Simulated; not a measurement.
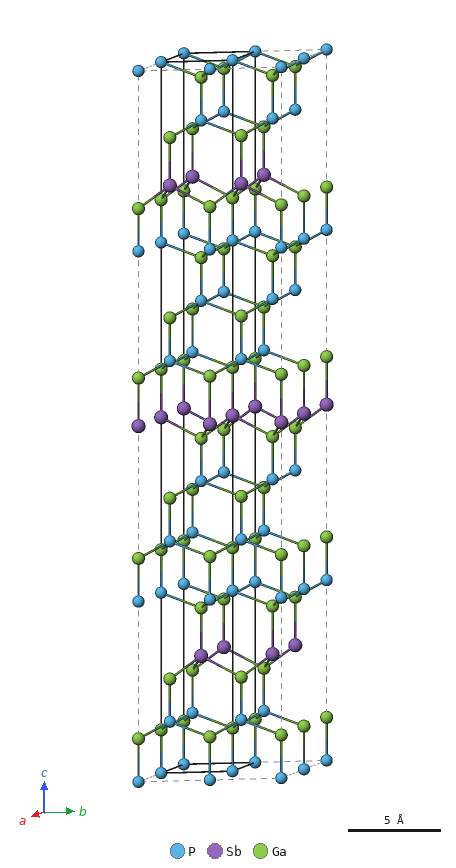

Structure drawing (ball-and-stick), viewed slightly off an axis. Shown are 2×2×1 repeats of the conventional unit cell, one of them outlined in solid lines.

Ga₄SbP₃, space group R3m (No. 160), a = 3.97 Å, b = 3.97 Å, c = 39.04 Å, α = 90.00°, β = 90.00°, γ = 120.00°.

Theory: difference of finished runs, DFT, HSE06, plane waves, PAW. Numerical settings: wavefunction cutoff 420 eV.

> Is it a metal or an insulator at this level of theory?

A semiconductor at this level, with a gap of 0.58 eV.

Its origin is a structure type filled with these elements by a generator (whether the compound takes this form wasn't checked). Earlier steps of the study, as a rule a relaxation of our own, may have changed the cell and positions, so they can lie some per cent off the listed ones. The program was used for an electronic-structure calculation on it.
